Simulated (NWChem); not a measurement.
## Geometry relaxation, with input and output: GaH2O (part 1 of 4)

System: GaH2O, multiplicity 2, SMILES [O][GaH2].
Method: TPSSh/SBKJC-VDZ, UKS, core potentials SBKJC-VDZ (NWChem 7.3.0).

The atoms were displaced at random from an optimised geometry.

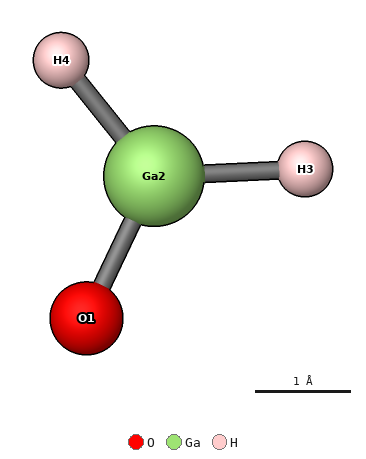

*The structure as given in the input (ball-and-stick view, seen on its broad side; atoms are numbered from 1 in the order of the input). Sticks mark near contacts.*

Bond lengths as drawn: Ga–H 1.57 to 1.60 Å and Ga–O 1.66 Å.

The input
```
start m1
memory 2200 mb

geometry units angstrom noautosym
   O       -0.851557      -0.428275       1.290024
   Ga       0.048563       0.035927      -0.028846
   H       -0.637247      -0.014500      -1.473616
   H        1.516447       0.482729       0.279947
end

basis spherical bse
   O library SBKJC-VDZ
   Ga library SBKJC-VDZ
   H library SBKJC-VDZ
end

ecp bse
   O library SBKJC-VDZ
   Ga library SBKJC-VDZ
end

dft
   xc xctpssh
   mult 2
   grid medium
   convergence energy 1e-07
   direct
   iterations 150
   print low
end

driver
   maxiter 60
   trust 0.2
end

task dft optimize
```

Run on 1 thread of AMD EPYC (Zen 5), 16 GiB of memory available, shared host.

Launched with:
```bash
nwchem m1.nw > m1.out
```

Log
```
Northwest Computational Chemistry Package (NWChem) 7.3.0
             --------------------------------------------------------

           Job information
           ---------------

    nwchem branch   = 7.3.0
    use scalapack   = T
    input           = m1.nw
    prefix          = m1.
    data base       = ./m1.db
    status          = startup
    nproc           =        1

           Memory information
           ------------------

    heap     =     72089594 doubles =      550.0 Mbytes
    stack    =     72089599 doubles =      550.0 Mbytes
    global   =    144179200 doubles =     1100.0 Mbytes (distinct from heap & stack)
    total    =    288358393 doubles =     2200.0 Mbytes
    verify   = yes
    hardfail = no

           Directory information
           ---------------------

  0 permanent = .
  0 scratch   = .

                                NWChem Input Module
                                -------------------

 Scaling coordinates for geometry "geometry" by  1.889725989
 (inverse scale =  0.529177249)

          ------
          auto-z
          ------
  Looking for out-of-plane bends
  no constraints, skipping    0.0000000000000000
  no constraints, skipping    0.0000000000000000

                             Geometry "geometry" -> ""
                             -------------------------

 Output coordinates in angstroms (scale by  1.889725989 to convert to a.u.)

  No.       Tag          Charge          X              Y              Z
 ---- ---------------- ---------- -------------- -------------- --------------
    1 O                    8.0000    -0.74356180    -0.38329368     1.08923627
    2 Ga                  31.0000     0.15655820     0.08090832    -0.22963373
    3 H                    1.0000    -0.52925180     0.03048132    -1.67440373
    4 H                    1.0000     1.62444220     0.52771032     0.07915927

      Atomic Mass
      -----------

      O                 15.994910
      Ga                68.925700
      H                  1.007825

 Effective nuclear repulsion energy (a.u.)     102.9033882923

            Nuclear Dipole moment (a.u.)
            ----------------------------
        X                 Y               Z
 ---------------- ---------------- ----------------
    -0.0000000000    -0.0000000000     0.0000000000

                                Z-matrix (autoz)
                                --------

 Units are Angstrom for bonds and degrees for angles

      Type          Name      I     J     K     L     M      Value
      ----------- --------  ----- ----- ----- ----- ----- ----------
    1 Stretch                  1     2                       1.66286
    2 Stretch                  2     3                       1.60007
    3 Stretch                  2     4                       1.56514
    4 Bend                     1     2     3               118.38158
    5 Bend                     1     2     4               115.52352
    6 Bend                     3     2     4               126.09449
    7 Torsion                  1     2     3     4        -179.75591
    8 Torsion                  1     2     4     3         179.76202
    9 Torsion                  3     2     1     4         179.78143
   10 Torsion                  1     4     2     3        -179.76202
   11 Torsion                  3     1     2     4        -179.78143
   12 Torsion                  1     3     2     4         179.75591

            XYZ format geometry
            -------------------
     4
 geometry
 O                    -0.74356180    -0.38329368     1.08923627
 Ga                    0.15655820     0.08090832    -0.22963373
 H                    -0.52925180     0.03048132    -1.67440373
 H                     1.62444220     0.52771032     0.07915927

 ==============================================================================
                                internuclear distances
 ------------------------------------------------------------------------------
       center one      |      center two      | atomic units |  angstroms
 ------------------------------------------------------------------------------
    2 Ga               |   1 O                |     3.14236  |     1.66286
    3 H                |   2 Ga               |     3.02370  |     1.60007
    4 H                |   2 Ga               |     2.95769  |     1.56514
 ------------------------------------------------------------------------------
                         number of included internuclear distances:          3
 ==============================================================================

 ==============================================================================
                                 internuclear angles
 ------------------------------------------------------------------------------
        center 1       |       center 2       |       center 3       |  degrees
 ------------------------------------------------------------------------------
    1 O                |   2 Ga               |   3 H                |   118.38
    1 O                |   2 Ga               |   4 H                |   115.52
    3 H                |   2 Ga               |   4 H                |   126.09
 ------------------------------------------------------------------------------
                            number of included internuclear angles:          3
 ==============================================================================

                      Basis "ao basis" -> "" (spherical)
                      -----
  [basis functions not shown]

 Summary of "ao basis" -> "" (spherical)
 ------------------------------------------------------------------------------
       Tag                 Description            Shells   Functions and Types
 ---------------- ------------------------------  ------  ---------------------
 O                         SBKJC-VDZ                 4        8   2s2p
 Ga                        SBKJC-VDZ                11       31   4s4p3d
 H                         SBKJC-VDZ                 2        2   2s

                 ECP       "ecp basis" -> "" (cartesian)
                -----
  [basis functions not shown]

                           NWChem Geometry Optimization
                           ----------------------------

  no constraints, skipping    0.0000000000000000
 maximum gradient threshold         (gmax) =   0.000450
 rms gradient threshold             (grms) =   0.000300
 maximum cartesian step threshold   (xmax) =   0.001800
 rms cartesian step threshold       (xrms) =   0.001200
 fixed trust radius                (trust) =   0.200000
 maximum step size to saddle      (sadstp) =   0.100000
 energy precision                  (eprec) =   5.0D-06
 maximum number of steps          (nptopt) =   60
 initial hessian option           (inhess) =    0
 line search option               (linopt) =    1
 hessian update option            (modupd) =    1
 saddle point option              (modsad) =    0
 initial eigen-mode to follow     (moddir) =    0
 initial variable to follow       (vardir) =    0
 follow first negative mode     (firstneg) =    T
 apply conjugacy                    (opcg) =    F
 source of zmatrix                         =   autoz

          -------------------
          Energy Minimization
          -------------------

 Names of Z-matrix variables
    1              2              3              4              5
    6              7              8              9             10
   11             12

 Variables with the same non-blank name are constrained to be equal

 Using diagonal initial Hessian
 Scaling for Hessian diagonals: bonds = 1.00  angles = 0.25  torsions = 0.10

          --------
          Step   0
          --------

                         Geometry "geometry" -> "geometry"
                         ---------------------------------

 Output coordinates in angstroms (scale by  1.889725989 to convert to a.u.)

  No.       Tag          Charge          X              Y              Z
 ---- ---------------- ---------- -------------- -------------- --------------
    1 O                    8.0000    -0.74356180    -0.38329368     1.08923627
    2 Ga                  31.0000     0.15655820     0.08090832    -0.22963373
    3 H                    1.0000    -0.52925180     0.03048132    -1.67440373
    4 H                    1.0000     1.62444220     0.52771032     0.07915927

      Atomic Mass
      -----------

      O                 15.994910
      Ga                68.925700
      H                  1.007825

 Effective nuclear repulsion energy (a.u.)     102.9033882923

            Nuclear Dipole moment (a.u.)
            ----------------------------
        X                 Y               Z
 ---------------- ---------------- ----------------
    -0.0000000000    -0.0000000000     0.0000000000

                                 NWChem DFT Module
                                 -----------------

  Caching 1-el integrals
   Time after variat. SCF:      0.1
   Time prior to 1st pass:      0.1

           Memory utilization after 1st SCF pass:
           Heap Space remaining (MW):       37.85            37850130
          Stack Space remaining (MW):       72.09            72089068

   convergence    iter        energy       DeltaE   RMS-Dens  Diis-err    time
 ---------------- ----- ----------------- --------- --------- ---------  ------
 d= 0,ls=0.0,diis     1   -275.0119960009 -3.32D+02  8.13D-02  3.54D-01     0.4
                                                     5.79D-02  4.11D-01
 d= 0,ls=0.0,diis     2   -269.5361633924  5.48D+00  7.86D-02  5.33D+00     0.7
                                                     5.30D-02  5.19D+00
 d= 0,ls=0.0,diis     3   -275.2779505935 -5.74D+00  3.62D-03  1.03D-01     1.0
                                                     2.29D-03  6.32D-02
 d= 0,ls=0.0,diis     4   -275.3107532307 -3.28D-02  1.30D-03  2.84D-02     1.2
                                                     9.19D-04  1.98D-02
 d= 0,ls=0.0,diis     5   -275.3167229563 -5.97D-03  2.33D-03  1.48D-02     1.5
                                                     1.32D-03  9.76D-03
  Resetting Diis
 d= 0,ls=0.0,diis     6   -275.3234721961 -6.75D-03  2.85D-04  1.60D-04     1.8
                                                     1.84D-04  9.29D-05
 d= 0,ls=0.0,diis     7   -275.3235386638 -6.65D-05  1.11D-04  7.73D-06     2.1
                                                     1.27D-04  8.99D-06
 d= 0,ls=0.0,diis     8   -275.3235285045  1.02D-05  7.56D-05  3.47D-05     2.3
                                                     8.20D-05  2.92D-05
 d= 0,ls=0.0,diis     9   -275.3235438857 -1.54D-05  9.42D-06  1.79D-07     2.6
                                                     2.03D-05  3.73D-07
 d= 0,ls=0.0,diis    10   -275.3235441187 -2.33D-07  8.80D-06  5.56D-08     2.9
                                                     4.70D-06  2.10D-08
 d= 0,ls=0.0,diis    11   -275.3235441613 -4.26D-08  1.13D-06  2.22D-08     3.2
                                                     1.90D-06  2.11D-08

         Total DFT energy =     -275.323544161334
      One electron energy =     -601.107053345217
           Coulomb energy =      296.055053016458
    Exchange-Corr. energy =      -26.897181216430
 Nuclear repulsion energy =       56.625637383854

 Numeric. integr. density =       28.999993726310

     Total iterative time =      3.0s

     --------------------------
     Expectation value of S2:
     --------------------------
      <S2> =      0.7553 (Exact =     0.7500)

                         DFT ENERGY GRADIENTS

    atom               coordinates                        gradient
                 x          y          z           x          y          z
   1 O      -1.405128  -0.724320   2.058358    0.048530   0.024804  -0.069746
   2 Ga      0.295852   0.152895  -0.433945   -0.045458  -0.024801   0.079080
   3 H      -1.000141   0.057601  -3.164164   -0.004341  -0.000273  -0.010027
   4 H       3.069751   0.997228   0.149589    0.001270   0.000270   0.000694

  no constraints, skipping    0.0000000000000000

@ ---- ---------------- -------- -------- -------- -------- -------- --------
@    0    -275.32354416  0.0D+00  0.08851  0.02575  0.00000  0.00000      3.8

                                Z-matrix (autoz)
                                --------

 Units are Angstrom for bonds and degrees for angles

      Type          Name      I     J     K     L     M      Value     Gradient
      ----------- --------  ----- ----- ----- ----- ----- ---------- ----------
    1 Stretch                  1     2                       1.66286   -0.08851
    2 Stretch                  2     3                       1.60007    0.01092
    3 Stretch                  2     4                       1.56514    0.00140
    4 Bend                     1     2     3               118.38158    0.00063
    5 Bend                     1     2     4               115.52352   -0.00065
    6 Bend                     3     2     4               126.09449    0.00002
    7 Torsion                  1     2     3     4        -179.75591    0.00001
    8 Torsion                  1     2     4     3         179.76202   -0.00001
    9 Torsion                  3     2     1     4         179.78143   -0.00001
   10 Torsion                  1     4     2     3        -179.76202    0.00001
   11 Torsion                  3     1     2     4        -179.78143    0.00001
   12 Torsion                  1     3     2     4         179.75591   -0.00001

  no constraints, skipping    0.0000000000000000
  no constraints, skipping    0.0000000000000000
  no constraints, skipping    0.0000000000000000
  no constraints, skipping    0.0000000000000000
  no constraints, skipping    0.0000000000000000
  no constraints, skipping    0.0000000000000000
  no constraints, skipping    0.0000000000000000
  no constraints, skipping    0.0000000000000000

                                 NWChem DFT Module
                                 -----------------

  Caching 1-el integrals
   Time after variat. SCF:      3.8
   Time prior to 1st pass:      3.8

           Memory utilization after 1st SCF pass:
           Heap Space remaining (MW):       37.85            37850130
          Stack Space remaining (MW):       72.09            72089068

   convergence    iter        energy       DeltaE   RMS-Dens  Diis-err    time
 ---------------- ----- ----------------- --------- --------- ---------  ------
 d= 0,ls=0.0,diis     1   -275.3308891309 -3.30D+02  1.53D-03  6.92D-03     4.1
                                                     1.86D-03  6.98D-03
 d= 0,ls=0.0,diis     2   -275.3318748742 -9.86D-04  1.33D-03  2.31D-03     4.4
                                                     1.34D-03  1.84D-03
 d= 0,ls=0.0,diis     3   -275.3311717567  7.03D-04  7.21D-04  3.49D-03     4.6
                                                     8.68D-04  3.28D-03
 d= 0,ls=0.0,diis     4   -275.3328544362 -1.68D-03  6.71D-05  7.86D-06     4.9
                                                     5.56D-05  4.16D-06
 d= 0,ls=0.0,diis     5   -275.3328594761 -5.04D-06  2.37D-05  1.44D-06     5.2
                                                     3.21D-05  1.28D-06
 d= 0,ls=0.0,diis     6   -275.3328603469 -8.71D-07  1.77D-05  2.63D-07     5.5
                                                     1.58D-05  2.31D-07
 d= 0,ls=0.0,diis     7   -275.3328605416 -1.95D-07  3.30D-06  2.08D-08     5.7
                                                     8.74D-06  2.78D-08
 d= 0,ls=0.0,diis     8   -275.3328605762 -3.46D-08  1.08D-06  6.34D-10     6.0
                                                     4.20D-06  1.97D-09

         Total DFT energy =     -275.332860576210
      One electron energy =     -597.554789314284
           Coulomb energy =      294.285436670670
    Exchange-Corr. energy =      -26.877290085052
 Nuclear repulsion energy =       54.813782152456

 Numeric. integr. density =       28.999986147714

     Total iterative time =      2.2s

     --------------------------
     Expectation value of S2:
     --------------------------
      <S2> =      0.7547 (Exact =     0.7500)

 Line search:
     step= 1.00 grad=-1.4D-02 hess= 4.5D-03 energy=   -275.332861 mode=downhill
 new step= 1.53                   predicted energy=   -275.334131
  no constraints, skipping    0.0000000000000000
  no constraints, skipping    0.0000000000000000
  no constraints, skipping    0.0000000000000000
  no constraints, skipping    0.0000000000000000
  no constraints, skipping    0.0000000000000000
  no constraints, skipping    0.0000000000000000
  no constraints, skipping    0.0000000000000000
  no constraints, skipping    0.0000000000000000

          --------
          Step   1
          --------

                         Geometry "geometry" -> "geometry"
                         ---------------------------------

 Output coordinates in angstroms (scale by  1.889725989 to convert to a.u.)
```

The NWChem run behind this (4 atoms in its input) needed 21 s (wall time) on one thread of AMD EPYC 9R05 (Zen 5). The machine was shared with other jobs, which can slow a run.
